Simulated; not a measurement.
## SnNH$_{8}$F: molecular dynamics (part 3 of 5)

The same run, continued: SnNH$_{8}$F; RKS PBE-D4/def2-SVP. It belongs to a series of runs on one base structure; here: dynamics from the highest image of the converged band.

Geometry of the input (Å):
```
Sn -0.7915  -0.4823  -0.8783
H  0.8772  0.9307  -1.1149
H  0.2713  -1.5793  -1.6677
H  -2.0510  -1.4822  -0.1584
H  -1.6291  0.7182  -1.7931
H  0.9250  0.1824  1.0967
N  -0.2019  0.1870  1.1808
H  1.5251  0.6335  -0.4795
F  2.1640  0.1802  0.5208
H  -0.5214  1.1452  1.3781
H  -0.5679  -0.4334  1.9157
```

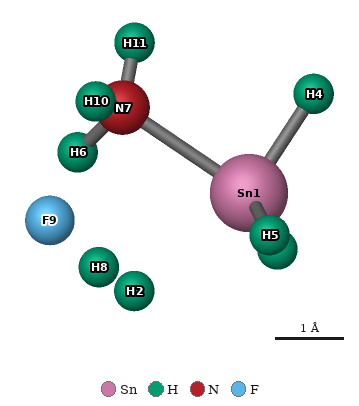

Fig. 1: The geometry at step 38 of the log (ball-and-stick view, seen at a tilt; atoms are numbered from 1 in the order of the input).

## Trajectory as extended XYZ, continued
```
11
Properties=species:S:1:pos:R:3:forces:R:3 step=3 time_fs=1.5 energy=-10158.63564 temperature=83.6
Sn   -0.7911   -0.4819   -0.8786   -0.0133  -0.3170   0.1125
H     0.8911    0.9306   -1.1221   -0.1209   0.0769  -0.1298
H     0.2614   -1.6051   -1.6673   -0.0476   0.1245   0.0477
H    -2.0567   -1.5106   -0.1569    0.1494   0.1622  -0.0760
H    -1.6329    0.7171   -1.7827   -0.0182   0.0453  -0.0220
H     0.9189    0.1730    1.1184    0.1031   0.1518  -0.2058
N    -0.2029    0.1888    1.1854    0.3161  -0.1233  -0.5353
H     1.5343    0.6549   -0.4949    0.0354  -0.1429   0.1891
F     2.1622    0.1790    0.5197    0.0170  -0.0008   0.0324
H    -0.5324    1.1372    1.3620   -0.0867   0.3554   0.1498
H    -0.5484   -0.4308    1.9106   -0.3344  -0.3320   0.4374
11
Properties=species:S:1:pos:R:3:forces:R:3 step=6 time_fs=3.0 energy=-10158.60647 temperature=58.7
Sn   -0.7908   -0.4816   -0.8789   -0.0137  -0.5576   0.1992
H     0.9024    0.9321   -1.1321   -0.1796   0.1108  -0.1827
H     0.2504   -1.6283   -1.6660   -0.0736   0.2234   0.0767
H    -2.0593   -1.5357   -0.1569    0.2496   0.2878  -0.1260
H    -1.6372    0.7170   -1.7727   -0.0329   0.0772  -0.0392
H     0.9150    0.1668    1.1358    0.1651   0.2733  -0.3558
N    -0.2033    0.1904    1.1893    0.3414  -0.2367  -0.6184
H     1.5442    0.6733   -0.5062    0.0292  -0.2431   0.2974
F     2.1603    0.1778    0.5186    0.0340   0.0075   0.0456
H    -0.5451    1.1364    1.3490   -0.0724   0.3756   0.2316
H    -0.5357   -0.4348    1.9143   -0.4472  -0.3182   0.4716
11
Properties=species:S:1:pos:R:3:forces:R:3 step=9 time_fs=4.5 energy=-10158.59073 temperature=45.0
Sn   -0.7904   -0.4814   -0.8791   -0.0076  -0.6739   0.2512
H     0.9101    0.9359   -1.1458   -0.1352   0.0816  -0.1093
H     0.2379   -1.6468   -1.6630   -0.0652   0.2804   0.0778
H    -2.0565   -1.5546   -0.1595    0.2862   0.3598  -0.1398
H    -1.6421    0.7184   -1.7635   -0.0380   0.0874  -0.0470
H     0.9145    0.1664    1.1456    0.1606   0.3345  -0.4229
N    -0.2033    0.1917    1.1923    0.0636  -0.3286  -0.2260
H     1.5546    0.6865   -0.5114   -0.0540  -0.2844   0.2828
F     2.1585    0.1766    0.5176    0.0437   0.0324   0.0283
H    -0.5592    1.1430    1.3409    0.0603   0.0386   0.2416
H    -0.5322   -0.4449    1.9273   -0.3144   0.0722   0.0632
11
Properties=species:S:1:pos:R:3:forces:R:3 step=12 time_fs=6.0 energy=-10158.57865 temperature=34.7
Sn   -0.7901   -0.4812   -0.8793   -0.0003  -0.6511   0.2709
H     0.9149    0.9413   -1.1617   -0.0244   0.0060   0.0568
H     0.2241   -1.6593   -1.6584   -0.0193   0.2895   0.0492
H    -2.0478   -1.5659   -0.1652    0.2564   0.3725  -0.1162
H    -1.6478    0.7217   -1.7554   -0.0291   0.0732  -0.0426
H     0.9174    0.1731    1.1465    0.0922   0.3195  -0.4058
N    -0.2032    0.1924    1.1950   -0.2225  -0.3314   0.1834
H     1.5638    0.6937   -0.5106   -0.1808  -0.2777   0.1708
F     2.1567    0.1754    0.5165    0.0413   0.0721  -0.0100
H    -0.5720    1.1504    1.3380    0.2024  -0.3329   0.2168
H    -0.5354   -0.4535    1.9417   -0.1158   0.4604  -0.3734
11
Properties=species:S:1:pos:R:3:forces:R:3 step=15 time_fs=7.5 energy=-10158.57926 temperature=35.3
Sn   -0.7897   -0.4812   -0.8795    0.0017  -0.5100   0.2676
H     0.9192    0.9469   -1.1763    0.0697  -0.0705   0.2181
H     0.2098   -1.6656   -1.6528    0.0588   0.2551  -0.0049
H    -2.0336   -1.5693   -0.1732    0.1649   0.3264  -0.0586
H    -1.6541    0.7266   -1.7481   -0.0052   0.0402  -0.0273
H     0.9222    0.1865    1.1387   -0.0065   0.2306  -0.3200
N    -0.2034    0.1927    1.1979   -0.2778  -0.2390   0.2444
H     1.5692    0.6950   -0.5062   -0.2730  -0.2447   0.0315
F     2.1550    0.1744    0.5155    0.0295   0.1122  -0.0406
H    -0.5806    1.1511    1.3397    0.2406  -0.4374   0.1877
H    -0.5412   -0.4528    1.9486   -0.0027   0.5371  -0.4980
11
Properties=species:S:1:pos:R:3:forces:R:3 step=18 time_fs=9.0 energy=-10158.59381 temperature=47.6
Sn   -0.7894   -0.4813   -0.8796    0.0049  -0.2885   0.2507
H     0.9249    0.9510   -1.1864    0.1017  -0.1226   0.3131
H     0.1969   -1.6665   -1.6473    0.1556   0.1907  -0.0740
H    -2.0159   -1.5657   -0.1825    0.0233   0.2286   0.0250
H    -1.6605    0.7323   -1.7414    0.0299  -0.0007  -0.0069
H     0.9269    0.2049    1.1242   -0.0897   0.0854  -0.1846
N    -0.2040    0.1926    1.2011   -0.0628  -0.0801  -0.1160
H     1.5687    0.6910   -0.5011   -0.2964  -0.1940  -0.0960
F     2.1534    0.1734    0.5145    0.0132   0.1373  -0.0394
H    -0.5842    1.1429    1.3454    0.1439  -0.1982   0.1653
H    -0.5474   -0.4410    1.9454   -0.0237   0.2421  -0.2371
11
Properties=species:S:1:pos:R:3:forces:R:3 step=21 time_fs=10.5 energy=-10158.59543 temperature=49.0
Sn   -0.7890   -0.4815   -0.8796    0.0198  -0.0398   0.2281
H     0.9327    0.9525   -1.1899    0.0632  -0.1409   0.3192
H     0.1874   -1.6632   -1.6434    0.2496   0.1180  -0.1426
H    -1.9978   -1.5572   -0.1913   -0.1455   0.0958   0.1205
H    -1.6662    0.7380   -1.7349    0.0687  -0.0370   0.0109
H     0.9298    0.2250    1.1057   -0.1188  -0.0844  -0.0221
N    -0.2047    0.1924    1.2041    0.2640   0.1137  -0.6929
H     1.5620    0.6829   -0.4981   -0.2517  -0.1336  -0.1888
F     2.1517    0.1726    0.5134   -0.0044   0.1392  -0.0011
H    -0.5849    1.1308    1.3547   -0.0216   0.2180   0.1423
H    -0.5541   -0.4244    1.9374   -0.1232  -0.2490   0.2265
11
Properties=species:S:1:pos:R:3:forces:R:3 step=24 time_fs=12.0 energy=-10158.58322 temperature=38.7
Sn   -0.7887   -0.4816   -0.8796    0.0456   0.1682   0.2090
H     0.9417    0.9511   -1.1867   -0.0436  -0.1169   0.2242
H     0.1832   -1.6575   -1.6425    0.3151   0.0625  -0.1917
H    -1.9828   -1.5467   -0.1974   -0.3042  -0.0416   0.2057
H    -1.6705    0.7429   -1.7281    0.1018  -0.0587   0.0190
H     0.9302    0.2433    1.0867   -0.0760  -0.2393   0.1386
N    -0.2050    0.1923    1.2061    0.3703   0.2704  -1.0137
H     1.5500    0.6719   -0.4989   -0.1443  -0.0803  -0.2157
F     2.1500    0.1720    0.5123   -0.0194   0.1168   0.0652
H    -0.5859    1.1231    1.3671   -0.1177   0.4637   0.0937
H    -0.5634   -0.4128    1.9339   -0.1275  -0.5447   0.4657
11
Properties=species:S:1:pos:R:3:forces:R:3 step=26 time_fs=13.0 energy=-10158.57986 temperature=35.7
Sn   -0.7884   -0.4817   -0.8796    0.0610   0.2506   0.2039
H     0.9474    0.9487   -1.1817   -0.1461  -0.0741   0.1053
H     0.1840   -1.6528   -1.6441    0.3317   0.0453  -0.2054
H    -1.9762   -1.5400   -0.1992   -0.3811  -0.1161   0.2436
H    -1.6722    0.7455   -1.7234    0.1163  -0.0621   0.0167
H     0.9295    0.2529    1.0755   -0.0145  -0.3164   0.2288
N    -0.2049    0.1925    1.2066    0.2000   0.3258  -0.9042
H     1.5401    0.6635   -0.5021   -0.0410  -0.0592  -0.1812
F     2.1489    0.1716    0.5116   -0.0269   0.0915   0.1147
H    -0.5878    1.1231    1.3765   -0.0919   0.4028   0.0357
H    -0.5711   -0.4112    1.9368   -0.0074  -0.4880   0.3420
11
Properties=species:S:1:pos:R:3:forces:R:3 step=29 time_fs=14.5 energy=-10158.57804 temperature=34.1
Sn   -0.7881   -0.4818   -0.8795    0.0665   0.2602   0.2147
H     0.9529    0.9439   -1.1728   -0.3127   0.0186  -0.1186
H     0.1912   -1.6449   -1.6503    0.3075   0.0544  -0.1914
H    -1.9733   -1.5322   -0.1974   -0.4230  -0.1752   0.2559
H    -1.6726    0.7483   -1.7161    0.1220  -0.0502   0.0014
H     0.9284    0.2614    1.0630    0.0881  -0.3774   0.3200
N    -0.2045    0.1932    1.2062   -0.2786   0.3636  -0.4048
H     1.5250    0.6498   -0.5097    0.1375  -0.0541  -0.0576
F     2.1472    0.1712    0.5106   -0.0362   0.0477   0.1753
H    -0.5920    1.1297    1.3910    0.0498   0.0552  -0.0770
H    -0.5821   -0.4168    1.9463    0.2791  -0.1428  -0.1178
11
Properties=species:S:1:pos:R:3:forces:R:3 step=32 time_fs=16.0 energy=-10158.57610 temperature=32.6
Sn   -0.7877   -0.4819   -0.8794    0.0524   0.1501   0.2467
H     0.9517    0.9396   -1.1664   -0.4128   0.0838  -0.2761
H     0.2049   -1.6359   -1.6605    0.2289   0.0956  -0.1395
H    -1.9793   -1.5280   -0.1903   -0.3631  -0.1585   0.2094
H    -1.6705    0.7501   -1.7087    0.1054  -0.0224  -0.0258
H     0.9292    0.2619    1.0572    0.1390  -0.3706   0.3480
N    -0.2046    0.1945    1.2052   -0.6377   0.3746   0.0458
H     1.5126    0.6350   -0.5187    0.2585  -0.0433   0.0566
F     2.1454    0.1708    0.5099   -0.0410   0.0055   0.2034
H    -0.5952    1.1374    1.4039    0.1899  -0.2848  -0.1720
H    -0.5873   -0.4255    1.9534    0.4806   0.1699  -0.4965
11
Properties=species:S:1:pos:R:3:forces:R:3 step=35 time_fs=17.5 energy=-10158.59437 temperature=48.3
Sn   -0.7873   -0.4819   -0.8793    0.0244  -0.0252   0.2905
H     0.9419    0.9368   -1.1657   -0.3766   0.0686  -0.2718
H     0.2235   -1.6247   -1.6736    0.1148   0.1462  -0.0644
H    -1.9929   -1.5272   -0.1787   -0.2208  -0.0805   0.1180
H    -1.6661    0.7514   -1.7019    0.0691   0.0125  -0.0592
H     0.9327    0.2546    1.0589    0.0912  -0.3031   0.3116
N    -0.2056    0.1963    1.2042   -0.5909   0.3320   0.1210
H     1.5057    0.6194   -0.5265    0.2529   0.0159   0.0756
F     2.1436    0.1705    0.5094   -0.0372  -0.0302   0.1927
H    -0.5945    1.1395    1.4132    0.2184  -0.3448  -0.1976
H    -0.5825   -0.4310    1.9504    0.4546   0.2086  -0.5164
11
Properties=species:S:1:pos:R:3:forces:R:3 step=38 time_fs=19.0 energy=-10158.62341 temperature=72.9
Sn   -0.7869   -0.4819   -0.8791   -0.0132  -0.2006   0.3317
H     0.9242    0.9355   -1.1705   -0.2135  -0.0170  -0.1284
H     0.2446   -1.6104   -1.6882   -0.0081   0.1818   0.0142
H    -2.0113   -1.5280   -0.1645   -0.0405   0.0238   0.0085
H    -1.6602    0.7530   -1.6964    0.0221   0.0434  -0.0909
H     0.9381    0.2408    1.0672   -0.0390  -0.1850   0.2173
N    -0.2075    0.1987    1.2033   -0.1447   0.2188  -0.2052
H     1.5040    0.6042   -0.5329    0.1354   0.1199   0.0159
F     2.1418    0.1700    0.5091   -0.0259  -0.0577   0.1451
H    -0.5893    1.1347    1.4184    0.1166  -0.0824  -0.1368
H    -0.5683   -0.4325    1.9369    0.2107  -0.0449  -0.1715
11
Properties=species:S:1:pos:R:3:forces:R:3 step=41 time_fs=20.5 energy=-10158.62766 temperature=76.7
Sn   -0.7865   -0.4820   -0.8788   -0.0549  -0.3205   0.3567
H     0.9020    0.9337   -1.1781    0.0133  -0.1273   0.0713
H     0.2655   -1.5923   -1.7025   -0.1150   0.1865   0.0786
H    -2.0306   -1.5283   -0.1502    0.1314   0.1190  -0.0934
H    -1.6538    0.7554   -1.6928   -0.0227   0.0596  -0.1125
H     0.9427    0.2230    1.0800   -0.1823  -0.0306   0.0809
N    -0.2096    0.2014    1.2021    0.4219   0.0381  -0.6566
H     1.5051    0.5915   -0.5390   -0.0331   0.2299  -0.0541
F     2.1399    0.1696    0.5090   -0.0152  -0.0754   0.0665
H    -0.5816    1.1284    1.4207   -0.0385   0.3028  -0.0228
H    -0.5497   -0.4351    1.9199   -0.1049  -0.3822   0.2854
11
Properties=species:S:1:pos:R:3:forces:R:3 step=44 time_fs=22.0 energy=-10158.61436 temperature=65.4
Sn   -0.7861   -0.4821   -0.8785   -0.1111  -0.3651   0.3605
H     0.8800    0.9293   -1.1842    0.2080  -0.1842   0.2104
H     0.2840   -1.5702   -1.7151   -0.1880   0.1545   0.1167
H    -2.0471   -1.5261   -0.1379    0.2621   0.1820  -0.1706
H    -1.6480    0.7592   -1.6917   -0.0526   0.0547  -0.1181
H     0.9434    0.2047    1.0946   -0.2607   0.1347  -0.0709
N    -0.2111    0.2041    1.2000    0.6972  -0.2097  -0.7528
H     1.5056    0.5838   -0.5461   -0.1596   0.2895  -0.0547
F     2.1380    0.1690    0.5089   -0.0078  -0.0862  -0.0205
H    -0.5747    1.1281    1.4225   -0.1111   0.4535   0.0658
H    -0.5330   -0.4455    1.9086   -0.2764  -0.4238   0.4342
11
Properties=species:S:1:pos:R:3:forces:R:3 step=47 time_fs=23.5 energy=-10158.60667 temperature=58.7
Sn   -0.7857   -0.4823   -0.8781   -0.1858  -0.3322   0.3433
H     0.8624    0.9211   -1.1860    0.3124  -0.1527   0.2385
H     0.2985   -1.5448   -1.7252   -0.2177   0.0883   0.1231
H    -2.0581   -1.5201   -0.1291    0.3345   0.2023  -0.2147
H    -1.6432    0.7640   -1.6930   -0.0601   0.0282  -0.1053
H     0.9387    0.1892    1.1077   -0.2292   0.2765  -0.2053
N    -0.2115    0.2065    1.1967    0.5212  -0.4478  -0.3328
H     1.5028    0.5821   -0.5542   -0.1998   0.2810   0.0172
F     2.1361    0.1683    0.5088    0.0021  -0.0954  -0.0826
H    -0.5699    1.1370    1.4256   -0.0371   0.1930   0.0703
H    -0.5220   -0.4642    1.9058   -0.2405  -0.0411   0.1482
11
Properties=species:S:1:pos:R:3:forces:R:3 step=50 time_fs=25.0 energy=-10158.59570 temperature=49.3
Sn   -0.7854   -0.4825   -0.8776   -0.2641  -0.2233   0.3068
H     0.8513    0.9097   -1.1828    0.3051  -0.0459   0.1611
H     0.3084   -1.5176   -1.7328   -0.2029  -0.0041   0.0988
H    -2.0619   -1.5098   -0.1250    0.3420   0.1768  -0.2222
H    -1.6396    0.7695   -1.6966   -0.0459  -0.0138  -0.0768
H     0.9292    0.1795    1.1165   -0.0871   0.3623  -0.2967
N    -0.2112    0.2082    1.1930    0.1260  -0.5532   0.2173
H     1.4958    0.5865   -0.5620   -0.1482   0.2152   0.1298
F     2.1342    0.1676    0.5087    0.0170  -0.1036  -0.1014
H    -0.5658    1.1497    1.4301    0.0941  -0.2441   0.0160
H    -0.5160   -0.4837    1.9061   -0.1361   0.4335  -0.2327
11
Properties=species:S:1:pos:R:3:forces:R:3 step=53 time_fs=26.5 energy=-10158.58650 temperature=41.5
Sn   -0.7851   -0.4828   -0.8771   -0.3108  -0.0389   0.2500
H     0.8466    0.8974   -1.1762    0.1999   0.0869   0.0241
H     0.3140   -1.4905   -1.7382   -0.1511  -0.1103   0.0509
H    -2.0585   -1.4957   -0.1255    0.2842   0.1060  -0.1918
H    -1.6371    0.7746   -1.7018   -0.0179  -0.0609  -0.0397
H     0.9179    0.1776    1.1189    0.1213   0.3730  -0.3345
N    -0.2106    0.2091    1.1895   -0.1836  -0.5120   0.4753
H     1.4858    0.5954   -0.5669   -0.0347   0.1224   0.2379
F     2.1323    0.1667    0.5084    0.0363  -0.1075  -0.0766
H    -0.5598    1.1574    1.4349    0.1502  -0.4940  -0.0290
H    -0.5131   -0.4943    1.9017   -0.0940   0.6353  -0.3665
11
Properties=species:S:1:pos:R:3:forces:R:3 step=56 time_fs=28.0 energy=-10158.59118 temperature=45.4
Sn   -0.7849   -0.4831   -0.8766   -0.3056   0.1954   0.1735
H     0.8462    0.8869   -1.1691    0.0719   0.1995  -0.1007
H     0.3164   -1.4657   -1.7426   -0.0787  -0.2136  -0.0069
H    -2.0491   -1.4794   -0.1302    0.1670  -0.0060  -0.1259
H    -1.6349    0.7785   -1.7079    0.0120  -0.1018  -0.0035
H     0.9093    0.1835    1.1143    0.3109   0.3060  -0.3191
N    -0.2103    0.2092    1.1867   -0.2320  -0.3824   0.2953
H     1.4750    0.6069   -0.5668    0.0799   0.0386   0.2927
F     2.1305    0.1657    0.5080    0.0531  -0.0996  -0.0283
H    -0.5508    1.1551    1.4392    0.0719  -0.3787  -0.0214
H    -0.5124   -0.4919    1.8901   -0.1504   0.4425  -0.1557
11
Properties=species:S:1:pos:R:3:forces:R:3 step=59 time_fs=29.5 energy=-10158.59450 temperature=48.2
Sn   -0.7847   -0.4834   -0.8760   -0.2533   0.4271   0.0828
H     0.8474    0.8806   -1.1641   -0.0047   0.2790  -0.1664
H     0.3170   -1.4456   -1.7471   -0.0094  -0.2948  -0.0564
H    -2.0361   -1.4633   -0.1375    0.0076  -0.1464  -0.0345
H    -1.6325    0.7801   -1.7140    0.0329  -0.1268   0.0227
H     0.9071    0.1959    1.1028    0.3911   0.1738  -0.2512
N    -0.2104    0.2087    1.1844   -0.0122  -0.2277  -0.1906
H     1.4658    0.6194   -0.5605    0.1520  -0.0169   0.2677
F     2.1287    0.1646    0.5077    0.0622  -0.0746   0.0237
H    -0.5404    1.1452    1.4432   -0.1049   0.0254   0.0317
H    -0.5150   -0.4804    1.8755   -0.2613  -0.0179   0.2704
11
Properties=species:S:1:pos:R:3:forces:R:3 step=62 time_fs=31.0 energy=-10158.58847 temperature=43.2
Sn   -0.7846   -0.4836   -0.8754   -0.1615   0.6073  -0.0124
H     0.8487    0.8803   -1.1625   -0.0045   0.3154  -0.1498
H     0.3175   -1.4317   -1.7528    0.0328  -0.3363  -0.0789
H    -2.0230   -1.4504   -0.1455   -0.1590  -0.2890   0.0607
H    -1.6293    0.7791   -1.7197    0.0381  -0.1301   0.0331
H     0.9132    0.2121    1.0860    0.3304   0.0018  -0.1334
N    -0.2104    0.2079    1.1817    0.2497  -0.1264  -0.5607
H     1.4598    0.6315   -0.5486    0.1574  -0.0333   0.1449
F     2.1270    0.1634    0.5073    0.0703  -0.0380   0.0764
H    -0.5323    1.1358    1.4477   -0.2609   0.3968   0.0640
H    -0.5231   -0.4691    1.8664   -0.2926  -0.3682   0.5562
11
Properties=species:S:1:pos:R:3:forces:R:3 step=65 time_fs=32.5 energy=-10158.59051 temperature=44.8
Sn   -0.7845   -0.4836   -0.8748   -0.0612   0.6868  -0.0911
H     0.8499    0.8867   -1.1640    0.0564   0.3134  -0.0653
H     0.3185   -1.4249   -1.7601    0.0336  -0.3283  -0.0627
H    -2.0133   -1.4436   -0.1523   -0.2828  -0.3950   0.1288
H    -1.6254    0.7753   -1.7247    0.0262  -0.1104   0.0266
H     0.9262    0.2282    1.0664    0.1797  -0.1722   0.0180
N    -0.2101    0.2068    1.1783    0.2550  -0.0881  -0.4124
H     1.4571    0.6430   -0.5338    0.1063  -0.0142  -0.0567
F     2.1254    0.1621    0.5070    0.0838   0.0006   0.1274
H    -0.5295    1.1342    1.4535   -0.2739   0.3854  -0.0059
H    -0.5372   -0.4650    1.8686   -0.1229  -0.2781   0.3934
11
Properties=species:S:1:pos:R:3:forces:R:3 step=68 time_fs=34.0 energy=-10158.59257 temperature=46.6
Sn   -0.7844   -0.4836   -0.8742    0.0026   0.6329  -0.1252
H     0.8524    0.8998   -1.1669    0.1356   0.2883   0.0395
H     0.3202   -1.4252   -1.7688   -0.0042  -0.2730  -0.0090
H    -2.0094   -1.4452   -0.1564   -0.3178  -0.4273   0.1423
H    -1.6210    0.7692   -1.7292    0.0014  -0.0708   0.0077
H     0.9431    0.2407    1.0472    0.0206  -0.3086   0.1670
N    -0.2094    0.2056    1.1743    0.0110  -0.0097   0.1110
H     1.4567    0.6542   -0.5202    0.0319   0.0268  -0.2798
F     2.1238    0.1609    0.5069    0.1035   0.0285   0.1767
H    -0.5324    1.1404    1.4590   -0.1500   0.0175  -0.1689
H    -0.5537   -0.4664    1.8788    0.1653   0.0956  -0.0613
11
Properties=species:S:1:pos:R:3:forces:R:3 step=71 time_fs=35.5 energy=-10158.58836 temperature=43.1
Sn   -0.7843   -0.4834   -0.8737    0.0052   0.4555  -0.0969
H     0.8578    0.9191   -1.1690    0.1846   0.2512   0.1116
H     0.3218   -1.4313   -1.7775   -0.0623  -0.1840   0.0686
H    -2.0123   -1.4559   -0.1575   -0.2494  -0.3711   0.0933
H    -1.6165    0.7615   -1.7335   -0.0275  -0.0191  -0.0151
H     0.9605    0.2467    1.0315   -0.0867  -0.3804   0.2698
N    -0.2088    0.2044    1.1704   -0.2136   0.1262   0.5230
H     1.4570    0.6660   -0.5125   -0.0359   0.0763  -0.4597
F     2.1224    0.1596    0.5069    0.1236   0.0326   0.2318
H    -0.5385    1.1469    1.4609   -0.0076  -0.3408  -0.3204
H    -0.5668   -0.4660    1.8878    0.3695   0.3537  -0.4061
```

Run time: the PBE-D4/def2-SVP dynamics run behind this (11 atoms in its input) needed 5.5 min of wall time on 2 threads of Arm Neoverse V1, with a peak memory of 0.13 GiB. The command was `dft run input.yaml --threads 2 --pin off --max-ram 3072MiB --backend cpu --events-out ev --progress --plain --runs-dir out`. The host was shared, and the program was a development build.
